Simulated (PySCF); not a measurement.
## Geometry relaxation of C$_{4}$H$_{10}$Si

The run: geometry relaxation of C$_{4}$H$_{10}$Si, SMILES C=CC[SiH2]C. Method and program: PBE0-D3(BJ)/def2-SVP geometry optimisation, gas phase (PySCF 2.14.0).

It belongs to a series of runs on one base structure; here: constitutional isomer.

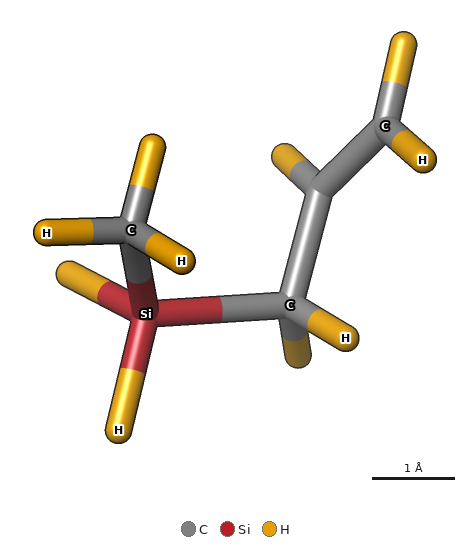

**Figure 1.** The input geometry (stick view, seen at a tilt).

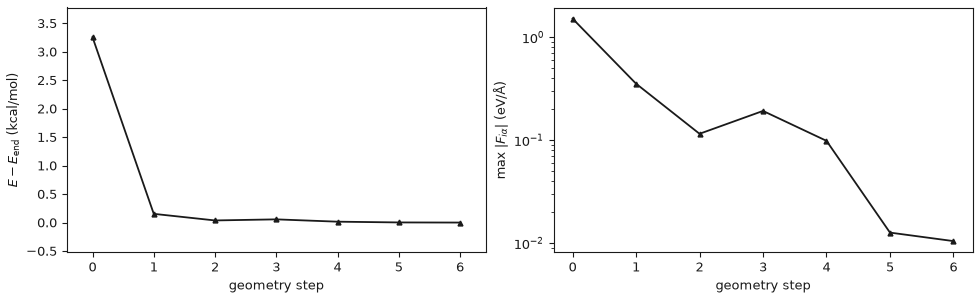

**Figure 2.** Progress of the relaxation, step by step (steps are counted from 0).

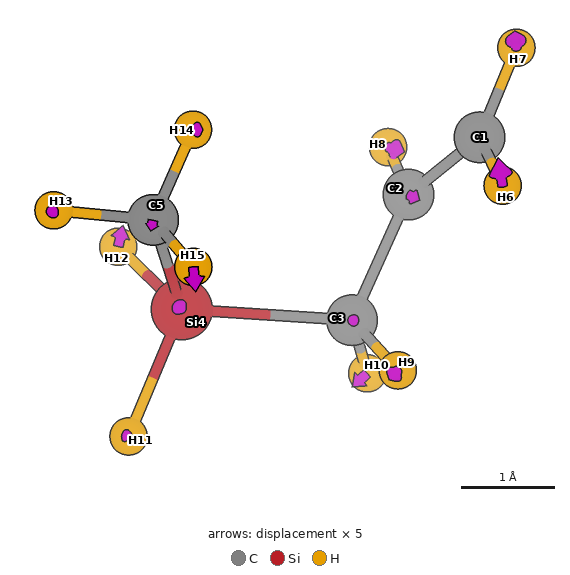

**Figure 3.** The starting structure with the displacements as pink arrows, magnified 5 times (ball-and-stick view, seen at a tilt). The two geometries are laid on each other by the best rigid fit. The largest move after the best rigid fit is that of H6, 0.070 Å. Largest moves by element: H 0.070 Å, Si 0.035 Å, C 0.032 Å. Distances before and after: Si4–C5 1.921 → 1.877 Å, C1–H7 1.053 → 1.093 Å, C3–Si4 1.868 → 1.900 Å, C3–H9 1.072 → 1.103 Å. Among the angles that change: Si4–C3–H9 111.4° → 107.9°, C2–C1–H7 124.2° → 121.3°, C2–C1–H6 118.8° → 121.6°. Over 6 geometry steps the energy falls by 3.26 kcal/mol. Largest force component: 1.5 eV/Å at the start, 0.011 eV/Å at the end. (Atoms are counted from 1 in the order of the input.)

These pictures come from the run below.

Input file
```
{"job": {"xc": "PBE0", "basis": "def2-SVP", "d3": "d3bj", "grid": 1, "shake": 0.01, "kind": "geom"}, "charge": 0, "multiplicity": 1}
C      1.929920    -0.413290    -1.128160
C      1.555670    -0.098450     0.105940
C      0.607770     0.995930     0.481090
Si    -1.044300     0.306670     1.014910
C     -1.834460    -0.657390    -0.446370
H      1.542280     0.188560    -1.973890
H      2.582290    -1.205490    -1.364800
H      1.956410    -0.682250     0.925470
H      0.498020     1.690390    -0.328580
H      1.045420     1.564020     1.330710
H     -1.947420     1.427600     1.413570
H     -0.897480    -0.585200     2.179960
H     -2.809020    -1.091760    -0.172150
H     -1.185160    -1.444270    -0.756300
H     -2.015290    -0.012450    -1.288650
```

The first line tells a small driver script what to run in PySCF; the rest is the geometry in Å.

Launch command:
```bash
OMP_NUM_THREADS=1 python <driver script> task.json out
```

Log
```
step   0  E = -447.40134925  max force = 0.029600
step   1  E = -447.40629467  max force = 0.006908
step   2  E = -447.40647945  max force = 0.002251
step   3  E = -447.40644907  max force = 0.003754
step   4  E = -447.40651398  max force = 0.001923
step   5  E = -447.40653517  max force = 0.000248
step   6  E = -447.40653860  max force = 0.000204
optimisation converged
```

Trajectory as extended XYZ (Å, eV, eV/Å), 7 frames, from step=0 to step=6
```
15
Properties=species:S:1:pos:R:3:forces:R:3 step=0 energy=-12174.41082
C     1.9299   -0.4133   -1.1282   -1.1858   1.5221  -0.5889
C     1.5557   -0.0984    0.1059   -0.1169   0.2462   0.0933
C     0.6078    0.9959    0.4811    1.0308  -0.4918   1.0041
Si   -1.0443    0.3067    1.0149   -0.9560  -0.2211  -0.9213
C    -1.8345   -0.6574   -0.4464   -0.4968   0.6613   1.4921
H     1.5423    0.1886   -1.9739    0.1824  -0.2981   0.2079
H     2.5823   -1.2055   -1.3648    0.9882  -1.1852  -0.2138
H     1.9564   -0.6823    0.9255    0.1304  -0.3182   0.4470
H     0.4980    1.6904   -0.3286   -0.2909   0.6643  -0.8248
H     1.0454    1.5640    1.3307   -0.2039  -0.0642  -0.1365
H    -1.9474    1.4276    1.4136   -0.0347   0.0812   0.0558
H    -0.8975   -0.5852    2.1800    0.1452  -0.2455   0.3176
H    -2.8090   -1.0918   -0.1721    0.0680  -0.0230   0.1199
H    -1.1852   -1.4443   -0.7563    0.7771  -0.9500  -0.3695
H    -2.0153   -0.0124   -1.2887   -0.0371   0.6219  -0.6829
15
Properties=species:S:1:pos:R:3:forces:R:3 step=1 energy=-12174.54539
C     2.0985   -0.4526   -1.0873    0.3062  -0.3552  -0.0889
C     1.7375   -0.1400    0.1589    0.0038  -0.0439   0.0878
C     0.7739    0.9303    0.5381   -0.1267   0.2077  -0.2352
Si   -0.9425    0.2303    0.9595    0.0969  -0.1067   0.0136
C    -1.6619   -0.7021   -0.5068    0.1292  -0.0428  -0.1403
H     1.7280    0.1008   -1.9526   -0.0602   0.0867  -0.0666
H     2.7940   -1.2814   -1.2953   -0.1898   0.2203   0.0889
H     2.1430   -0.7373    0.9877   -0.0166   0.0161  -0.0403
H     0.6475    1.6598   -0.2878    0.0193  -0.1249   0.1295
H     1.1284    1.4948    1.4144    0.0197   0.0313   0.0708
H    -1.8399    1.3535    1.3793   -0.0138   0.0064  -0.0253
H    -0.7794   -0.6869    2.1348   -0.0573  -0.0160  -0.0218
H    -2.6321   -1.1576   -0.2622   -0.0419  -0.0070   0.0443
H    -0.9755   -1.5099   -0.8262   -0.0966   0.1659   0.0855
H    -1.8137   -0.0309   -1.3708    0.0278  -0.0377   0.0981
15
Properties=species:S:1:pos:R:3:forces:R:3 step=2 energy=-12174.55042
C     2.1149   -0.4643   -1.0904   -0.0477   0.0739  -0.0538
C     1.7356   -0.1355    0.1478    0.0513  -0.0778   0.1158
C     0.7682    0.9343    0.5290   -0.0038   0.0526  -0.1119
Si   -0.9398    0.2228    0.9622    0.0476  -0.0218   0.0415
C    -1.6657   -0.6951   -0.5020   -0.0162  -0.0283  -0.0580
H     1.7484    0.0891   -1.9620    0.0111  -0.0163  -0.0101
H     2.8085   -1.2889   -1.2792   -0.0294   0.0320   0.0316
H     2.1368   -0.7269    0.9813   -0.0030  -0.0134   0.0161
H     0.6352    1.6606   -0.2919   -0.0108  -0.0216   0.0092
H     1.1243    1.4993    1.4075    0.0127  -0.0121  -0.0059
H    -1.8414    1.3421    1.3848    0.0007   0.0101  -0.0020
H    -0.7836   -0.7051    2.1290   -0.0148  -0.0021  -0.0069
H    -2.6357   -1.1513   -0.2512    0.0083   0.0068   0.0094
H    -0.9805   -1.4945   -0.8256   -0.0082   0.0165   0.0098
H    -1.8195   -0.0160   -1.3557    0.0020   0.0015   0.0154
15
Properties=species:S:1:pos:R:3:forces:R:3 step=3 energy=-12174.54959
C     2.1031   -0.4559   -1.0874   -0.0204   0.0372   0.0235
C     1.7406   -0.1459    0.1611   -0.0716   0.1016  -0.1512
C     0.7730    0.9306    0.5234    0.0298  -0.0358   0.1931
Si   -0.9340    0.2209    0.9604   -0.0027   0.0421   0.0387
C    -1.6610   -0.6967   -0.5014   -0.0718  -0.0013   0.0156
H     1.7309    0.1066   -1.9527    0.0158  -0.0306   0.0725
H     2.7902   -1.2770   -1.2876    0.0868  -0.1018  -0.0437
H     2.1417   -0.7410    0.9919   -0.0092   0.0008  -0.0102
H     0.6424    1.6466   -0.3033   -0.0042   0.0159  -0.0529
H     1.1281    1.5026    1.3989   -0.0180   0.0014  -0.0252
H    -1.8350    1.3458    1.3708    0.0023   0.0038   0.0113
H    -0.7930   -0.7047    2.1303    0.0117   0.0006   0.0030
H    -2.6335   -1.1470   -0.2477    0.0244   0.0085  -0.0095
H    -0.9784   -1.4967   -0.8189    0.0393  -0.0646  -0.0338
H    -1.8093   -0.0176   -1.3540   -0.0121   0.0222  -0.0310
15
Properties=species:S:1:pos:R:3:forces:R:3 step=4 energy=-12174.55136
C     2.1090   -0.4593   -1.0883   -0.0168   0.0310   0.0144
C     1.7391   -0.1417    0.1560   -0.0333   0.0456  -0.0673
C     0.7709    0.9325    0.5233    0.0261  -0.0237   0.0989
Si   -0.9345    0.2202    0.9621   -0.0072   0.0264   0.0202
C    -1.6644   -0.6951   -0.5014   -0.0340  -0.0026   0.0031
H     1.7406    0.0982   -1.9571    0.0072  -0.0154   0.0326
H     2.7987   -1.2823   -1.2814    0.0427  -0.0499  -0.0209
H     2.1391   -0.7351    0.9886   -0.0056  -0.0042   0.0000
H     0.6378    1.6508   -0.3020   -0.0064   0.0050  -0.0338
H     1.1270    1.5027    1.3991   -0.0080   0.0034  -0.0174
H    -1.8356    1.3432    1.3777    0.0036   0.0026   0.0093
H    -0.7891   -0.7079    2.1296    0.0095   0.0008   0.0009
H    -2.6354   -1.1470   -0.2468    0.0123   0.0036  -0.0049
H    -0.9815   -1.4947   -0.8235    0.0183  -0.0345  -0.0198
H    -1.8157   -0.0138   -1.3524   -0.0083   0.0121  -0.0153
15
Properties=species:S:1:pos:R:3:forces:R:3 step=5 energy=-12174.55194
C     2.1139   -0.4624   -1.0876    0.0006   0.0067   0.0025
C     1.7382   -0.1397    0.1533    0.0005  -0.0023   0.0028
C     0.7701    0.9335    0.5224    0.0069  -0.0023   0.0127
Si   -0.9343    0.2201    0.9636   -0.0068   0.0021  -0.0023
C    -1.6685   -0.6934   -0.5018    0.0052   0.0033   0.0006
H     1.7480    0.0922   -1.9582    0.0019  -0.0021  -0.0040
H     2.8058   -1.2869   -1.2765   -0.0005  -0.0010  -0.0009
H     2.1363   -0.7319    0.9879   -0.0038  -0.0032   0.0005
H     0.6341    1.6508   -0.3046   -0.0028  -0.0071  -0.0084
H     1.1272    1.5048    1.3963   -0.0008   0.0076  -0.0063
H    -1.8338    1.3420    1.3859    0.0022  -0.0008   0.0036
H    -0.7822   -0.7095    2.1290    0.0017  -0.0023  -0.0017
H    -2.6378   -1.1470   -0.2452   -0.0005  -0.0007   0.0010
H    -0.9865   -1.4926   -0.8304   -0.0009   0.0000  -0.0013
H    -1.8246   -0.0093   -1.3505   -0.0030   0.0019   0.0013
15
Properties=species:S:1:pos:R:3:forces:R:3 step=6 energy=-12174.55203
C     2.1168   -0.4641   -1.0871    0.0057  -0.0019   0.0014
C     1.7382   -0.1397    0.1525    0.0029  -0.0047   0.0105
C     0.7698    0.9336    0.5203    0.0021  -0.0005  -0.0050
Si   -0.9336    0.2197    0.9646   -0.0032  -0.0006  -0.0035
C    -1.6714   -0.6911   -0.5009    0.0065   0.0043   0.0007
H     1.7545    0.0883   -1.9605   -0.0035   0.0037  -0.0013
H     2.8089   -1.2895   -1.2723   -0.0033   0.0033   0.0006
H     2.1344   -0.7314    0.9883   -0.0026  -0.0038  -0.0006
H     0.6319    1.6483   -0.3089   -0.0016  -0.0064  -0.0041
H     1.1274    1.5076    1.3921    0.0009   0.0077  -0.0037
H    -1.8323    1.3406    1.3912    0.0016  -0.0005   0.0028
H    -0.7781   -0.7118    2.1280    0.0002  -0.0026  -0.0018
H    -2.6396   -1.1460   -0.2422   -0.0017  -0.0017   0.0009
H    -0.9900   -1.4892   -0.8341   -0.0021   0.0039   0.0009
H    -1.8311   -0.0047   -1.3472   -0.0019  -0.0002   0.0024
```

Key numbers

- outcome: converged
- total energy: −447.406539 hartree
- dipole moment: 0.38 D
- point group: C1
- hardware: 1 CPU thread, shared host
- wall time: 46 s
- peak memory: 0.52 GiB

Hardware: one thread of Arm Neoverse V1. The machine was shared with other jobs.
